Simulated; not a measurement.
# KCl(001) slab, 2 layers: phonons and vibrational spectra, part 2 of 2

Wanted: vibrations and spectra of KCl(001) slab, 2 layers; the cell is already relaxed. After the zone centre comes a 4×4×1 q mesh on a 4×4×1 k mesh.

DFT PBE, scalar-relativistic, plane waves, PAW; PAW set soft_1.

So far. Step 2 (Linear response at the zone centre): Before it was imposed, the acoustic sum rule was missed by 1.7e-4 eV/Å² and the charge sum rule by 0.0020 e. Small misses are needed for a sound result but don't prove that mesh and cutoff are converged. The lowest optical mode is real, 46.4 cm⁻¹.

## Step 3: The dispersion

Stability and thermal properties need the whole zone. Linear response on a 4×4×1 q mesh gives force constants as far as a supercell of that size would, and the tensors from the zone-centre run are typed in so that the long-range dipole term is interpolated apart.

input.yaml reads:

```yaml
crystal:
  lattice:
    - [3.1288768475, 3.1288768475, 0.0]
    - [-3.1288768475, 3.1288768475, 0.0]
    - [0.0, 0.0, 30.09002742]
  atoms:
    - { symbol: Cl, position: [0.5, 0.5, 0.2146279189] }
    - { symbol: Cl, position: [0.0, 0.0, 0.3219285878] }
    - { symbol: K, position: [0.0, 0.0, 0.2166299311] }
    - { symbol: K, position: [0.5, 0.5, 0.3199265757] }
  periodic: [true, true, false]
kpoints:
  mp_grid: { grid: [4, 4, 1] }
hamiltonian:
  xc: pbe
  pseudopotentials: { kind: paw, paw: { folder: soft_1 } }
scf:
  occupations: { method: fixed }
output:
  eigenvalues: true
phonons:
  method: dfpt
  qmesh: [4, 4, 1]
  temperatures: { t_max: 1000, t_step: 50 }
  qpath:
    path: [[0.0, 0.0, 0.0], [0.0, 0.5, 0.0], [0.5, 0.5, 0.0], [0.0, 0.0, 0.0]]
    npoints: 10
  isolated: true
  non_analytic_term:
    high_frequency_dielectric_tensor: [[1.2907, 0.0, 0.0], [0.0, 1.2907, 0.0], [0.0, 0.0, 1.1263]]
    born_effective_charges:
      - { species: Cl, tensor: [[-1.1728, 0.0, 0.0], [0.0, -1.1728, 0.0], [0.0, 0.0, -0.4737]] }
      - { species: Cl, tensor: [[-1.1728, 0.0, 0.0], [0.0, -1.1728, 0.0], [0.0, 0.0, -0.4737]] }
      - { species: K, tensor: [[1.1728, 0.0, 0.0], [0.0, 1.1728, 0.0], [0.0, 0.0, 0.4737]] }
      - { species: K, tensor: [[1.1728, 0.0, 0.0], [0.0, 1.1728, 0.0], [0.0, 0.0, 0.4737]] }
    source: "zone-centre run at this cell"
```

The run is started by

```
$ dft run input.yaml --threads 4 --pin off --max-ram 16384MiB --backend cpu --events-out ev --progress --plain --runs-dir out
```

Numbers of over 12 decimals in the logs are rounded to 6 here.

Log:

```text
Warning: phonons: the dynamical matrix that this run interpolates holds no multipole term above the dipole-dipole one, and a site of this crystal is no centre of inversion, so its interpolated transverse optical and acoustic branches and sound speeds can stay off near Gamma, and the density of states and the thermodynamics with them. What a run solves at a wave vector of phonons.qpoints, Gamma apart, where the deck admits one, is free of this, and under fd what a larger phonons.supercell samples
[...]
Crystal: 4 atoms, lattice volume = 589.155 Å³
Basis set: ecut = 420 eV, 11637 PW (Γ), exchange–correlation on 60×60×432 points (8 copies of the dense FFT grid, shifted against one another)
Bands: 20, of which v1, the nominal top of the filled ones, is band 16 counted from 1 (15 counted from 0)
Symmetry: 16 space group operations
k-points: 6 of 16 (irreducible under 8 space group operations)
[...]
SCF iter   1: F=—  HF=-5243.223393 eV  |F-HF|=—  |Δ(HF+E_count)|=         —  Δρ=1.31e-2  dr2=2.95e0  ethr=3.10e-3  ⟨swp⟩=8.0  Hψ=658  notcnv=0  defer=10
[...]
SCF iter  10: F=-5242.170298 eV  HF=-5242.170298 eV  |F-HF|=1.09e-11  |Δ(HF+E_count)|=  2.06e-10  Δρ=3.77e-8  dr2=7.70e-12  ethr=1.00e-12  ⟨swp⟩=20.7  Hψ=1161  notcnv=0
SCF 1 converged in 10 iterations: F = -5242.170298 eV  dr2 = 7.70e-12
[...]
NSCF: frozen V_eff on 6 k-points
[...]
DFPT response loops at q = (0, 0, 0) (fractional): preconditioner auto → none (the input reference at scf.mixing.eps_inf says where Resta's filter doesn't serve); β = 0.50; Broyden in place of MSR1
[...]
SCF converged after 10 iterations
Free energy (F): -5242.170298 eV
[...]
Internal energy: -5242.170298 eV  (E = F + TS)
E sigma→0 (E₀):  -5242.170298 eV
Fermi energy:    -6.237291 eV
[...]
--- Band table (eV; the first three rows and the last of 6) ---
  k-point 0: bands = [... 12 lower, -6.3357, -6.3357, -6.2373, -6.2373, -1.2786 (-1.2787°), -0.7087 (-0.7095°), 0.1747, 0.4749]
  k-point 1: bands = [... 12 lower, -6.5220, -6.4273, -6.3739, -6.3611, -0.6115 (-0.6117°), -0.2521 (-0.2529°), 0.7232, 0.9587]
  k-point 2: bands = [... 12 lower, -6.4977, -6.4977, -6.4607, -6.4607, 0.7427, 0.7427, 1.0097, 1.0097]
  k-point 5: bands = [... 12 lower, -6.5427, -6.5427, -6.4045, -6.4045, 0.7314, 0.7314, 1.8179, 1.8179]
  ° read free of the cell's end (the report's vacuum.weakly_bound_levels)
--- Phonons (Γ-DFPT): 8 representative perturbations + reference (Σ response iterations 37) ---
  ASR residual: 1.923e-4 → 0.000e0 eV/Å²; symmetrization residual: 2.499e-6 eV/Å²
[...]
ASR residual per site (eV/Å²): 1.32e-4 1.92e-4 6.92e-5 3.90e-5
[...]
--- Phonons (arbitrary-q DFPT): 6 irreducible q on the 4×4×1 mesh ---
  q = [0.0000, 0.0000, 0.0000] (star 1, of the zone-centre solve; hermiticity 3.02e-6, symmetrization 5.32e-13, taken by the last average 1.13e-5): -0.00 0.00 0.00 46.38 46.38 102.44 107.93 143.48 143.48 145.21 145.21 161.45
  q = [0.0000, 0.2500, 0.0000] (star 4, 8 solved perturbations in 112 linear systems a pass and spin channel, the states on 16 of 16 k-point pairs; hermiticity 1.84e-6, symmetrization 1.99e-8, taken by the last average 1.03e-5): 23.99 56.30 70.11 75.31 87.84 95.68 105.01 114.14 134.22 134.68 164.16 186.68
[...]
q = [0.2500, 0.2500, 0.0000] (star 4, 12 solved perturbations on 10 of 16 k-point pairs; hermiticity 2.67e-6, symmetrization 1.40e-8, taken by the last average 8.53e-6): 31.13 51.59 75.65 78.26 99.25 100.25 115.12 118.95 141.87 146.74 148.96 159.57
[...]
sum rule: each row above includes the acoustic sum rule's correction from the zone centre's row sums; it moved no ω² by more than (1.21 cm⁻¹)²
  mesh force constants: q→R imaginary residual 1.29e-18; ASR residual 1.923e-4 → 0.000e0 eV/Å²; symmetrization residual 4.441e-16 eV/Å²
  interpolated dispersion: 31 rows × 12 modes
  density of states and harmonic sums: on the 16×16×1 q-mesh, interpolated from the force constants of a 4×4×1 supercell (with the dipole–dipole term of supplied tensors)
  largest difference from the sums on the solved wave vectors: F 6.18e-2 eV, S 7.70e-5 and C_V 1.51e-5 eV/K
  zero-point energy: 0.078310 eV/cell   skipped modes (ω ≤ 0): 3   left out of the sums: 9.77e-4 of the cell's modes: C_V's classical limit lies that fraction below 3 k_B per atom; for a crystal, a wire or a layer, F and S can be off by more, and a phonons.interpolated_qmesh denser along its periods is the remedy for the sampling
```

The job ended after 3.6 min (4 threads of Arm Neoverse V2, shared host; peak memory 1.4 GiB).

Numbers from this step:

```
sum-rule residual before enforcement                    : 1.92e-4 eV/Å²
lowest frequency on the path                            : 0 cm⁻¹
highest frequency on the path or at a solved wavevector : 187.8 cm⁻¹
mean frequency                                          : 105.3 cm⁻¹
lowest mode on the q mesh (acoustic modes at Γ apart)   : 23.99 cm⁻¹
zero-point energy per atom                              : 19.58 meV
heat capacity at 300 K                                  : 24.32 J/(mol atoms K)
vibrational entropy at 300 K                            : 44.79 J/(mol atoms K)
```

Frequencies (cm⁻¹) solved at each irreducible wavevector; negative means imaginary. Frequencies by wavevector, by row:

| q in reciprocal lattice units | star | mode 1 | mode 2 | mode 3 | mode 4 | mode 10 | mode 11 | mode 12 |
| --- | --- | --- | --- | --- | --- | --- | --- | --- |
| 0 0 0 | 1 | 0 | 0 | 0 | 46.4 | 145.2 | 145.2 | 161.4 |
| 0 0.25 0 | 4 | 24 | 56.3 | 70.1 | 75.3 | 134.7 | 164.2 | 186.7 |
| 0 -0.5 0 | 2 | 56.9 | 56.9 | 99.3 | 99.3 | 140.3 | 155.4 | 155.4 |
| 0.25 0.25 0 | 4 | 31.1 | 51.6 | 75.7 | 78.3 | 146.7 | 149 | 159.6 |
| 0.25 -0.5 0 | 4 | 51.1 | 51.1 | 83.6 | 83.6 | 144.1 | 148.3 | 148.3 |
| -0.5 -0.5 0 | 1 | 46 | 46 | 71.6 | 71.6 | 149.8 | 152.5 | 152.5 |

Interpolated from a 4×4×1 q mesh, with the LO-TO term (at Γ the limit along the path; where Γ stands inside the path, tables give the limit on arrival). The phonon branches at the labelled points (cm⁻¹):

| point | branch 1 | branch 2 | branch 3 | branch 4 | branch 9 | branch 10 | branch 11 | branch 12 |
| --- | --- | --- | --- | --- | --- | --- | --- | --- |
| Γ | 0 | 0 | 0 | 46 | 144 | 145 | 145 | 161 |
| X | 57 | 57 | 99 | 99 | 140 | 140 | 156 | 156 |
| M | 46 | 46 | 72 | 72 | 150 | 150 | 152 | 152 |
| Γ | 0 | 0 | 0 | 46 | 144 | 145 | 145 | 161 |

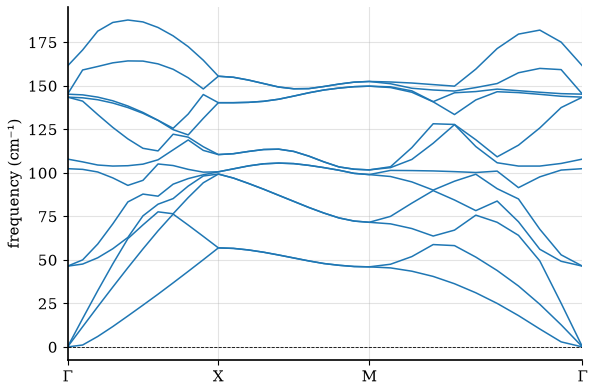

Phonon branches along the path.

The phonon density of states has structure finer than the step of the table below, so its rows give means over 10 cm⁻¹, whole bins alone (the curve runs from 1 to 189 cm⁻¹). Peaks (cm⁻¹: height): 101.0: 0.274, 115.0: 0.122, 141.0: 0.159, 149.0: 0.219.

Tetrahedra on a 16×16×1 mesh, mean over bins of 2 cm-1. Interpolated from a 4×4×1 q mesh. The phonon density of states by wavenumber; means over each step:

| wavenumber (cm⁻¹) | phonon density of states (1/cm⁻¹/cell) |
| --- | --- |
| 10 | 0.00936 |
| 20 | 0.0170 |
| 30 | 0.0264 |
| 40 | 0.0428 |
| 50 | 0.0618 |
| 60 | 0.0571 |
| 70 | 0.0726 |
| 80 | 0.0717 |
| 90 | 0.0815 |
| 100 | 0.173 |
| 110 | 0.0797 |
| 120 | 0.0864 |
| 130 | 0.0671 |
| 140 | 0.119 |
| 150 | 0.126 |
| 160 | 0.0562 |
| 170 | 0.0184 |
| 180 | 0.0261 |

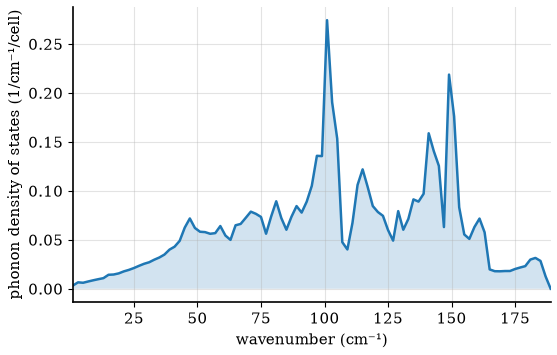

Phonon density of states, plotted against wavenumber.

The partial phonon density of states has structure finer than the step of the table below, so its rows give means over 20 cm⁻¹, whole bins alone (the curve runs from -12 to 205 cm⁻¹). Peaks (cm⁻¹: height): Cl 48.0: 0.0348, 79.4: 0.0375, 102.6: 0.0986, 113.5: 0.0607, 146.2: 0.103; K 79.4: 0.0497, 101.2: 0.123, 144.8: 0.0809.

Phonopy on the run's constants, 13x13x1 mesh, Gaussian sigma 2.0 cm-1. Interpolated from a 4×4×1 q mesh. Partial phonon density of states against wavenumber; means over each step; values in 1/cm⁻¹/cell:

| wavenumber (cm⁻¹) | Cl | K |
| --- | --- | --- |
| 0 | 0.00186 | 0.00204 |
| 20 | 0.00747 | 0.00809 |
| 40 | 0.0223 | 0.0240 |
| 60 | 0.0275 | 0.0317 |
| 80 | 0.0316 | 0.0407 |
| 100 | 0.0603 | 0.0704 |
| 120 | 0.0433 | 0.0374 |
| 140 | 0.0630 | 0.0500 |
| 160 | 0.0340 | 0.0279 |
| 180 | 0.00869 | 0.00774 |

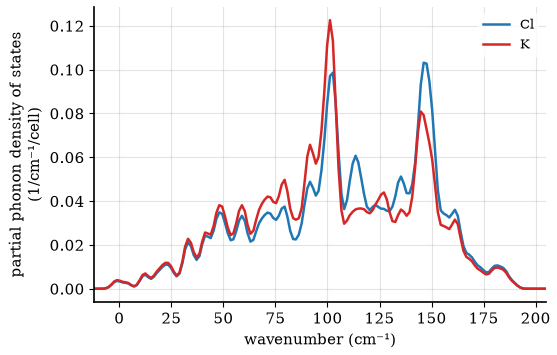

Partial phonon density of states against wavenumber.

Harmonic thermodynamic functions per atom, from the density of states. Interpolated from a 4×4×1 q mesh. Thermodynamic functions, by row:

| T (K) | F_vib (meV/atom) | S (J/mol-atom/K) | C_V (J/mol-atom/K) |
| --- | --- | --- | --- |
| 0 | 19.58 | 0 | 0 |
| 100 | 10.84 | 19.61 | 20.33 |
| 200 | -18.21 | 35.05 | 23.61 |
| 300 | -59.9 | 44.79 | 24.32 |
| 400 | -110.1 | 51.83 | 24.58 |
| 500 | -166.8 | 57.33 | 24.7 |
| 600 | -228.6 | 61.84 | 24.77 |
| 700 | -294.7 | 65.66 | 24.81 |
| 800 | -364.5 | 68.97 | 24.83 |
| 900 | -437.6 | 71.9 | 24.85 |
| 1000 | -513.5 | 74.52 | 24.86 |

Symmetry leaves 6 wavevectors to solve. The lowest mode among them, the acoustic zeros apart, lies at q = (0, 0.25, 0) and is real, 24.0 cm⁻¹.

## Step 4: Summary of results

```json
{
  "space group (within 0.01 Å)": "P4/nmm",
  "area per atom": "4.89 Å²",
  "gap on the k-mesh": "4.96 eV",
  "highest optical mode at the zone centre (no LO-TO term)": "161 cm⁻¹",
  "lowest optical zone-centre mode": "46.4 cm⁻¹",
  "largest Born charge (third of the trace)": "-0.940 e",
  "lowest mode on the q mesh (acoustic modes at Γ apart)": "24.0 cm⁻¹",
  "highest frequency on the path or at a solved wavevector": "188 cm⁻¹",
  "zero-point energy per atom": "19.6 meV",
  "heat capacity at 300 K": "24.3 J/(mol atoms K)",
  "vibrational entropy at 300 K": "44.8 J/(mol atoms K)",
  "imaginary modes on the 4×4×1 q mesh": "none"
}
```

**Reading.** The structure is a minimum as far as tested: no mode is imaginary at the 6 irreducible wavevectors of the 4×4×1 mesh, and the softest away from the acoustic zeros lies at 24 cm⁻¹. Without the field, the optical modes at Γ span 46 to 161 cm⁻¹. The strongest infrared line is at 144 cm⁻¹. In a sheet or slab the interpolated bending branch near Γ is rough, since the rotational sum rule isn't imposed. Dielectric tensors refer to the cell with its vacuum. The starting cell was built on a prototype and not taken from a measurement. These are harmonic frequencies at zero temperature: anharmonic shifts, linewidths and thermal expansion are left out.

[Logs are printed without paths, hosts, clocks, repeated set-up lines and the standing remarks that a program may print on its own settings, such as how far it seeks lower states.]

[Hosts, paths, dates, database ids (printed as entryN), source tags and the programs' standing remarks are cut or masked in the printed files.]
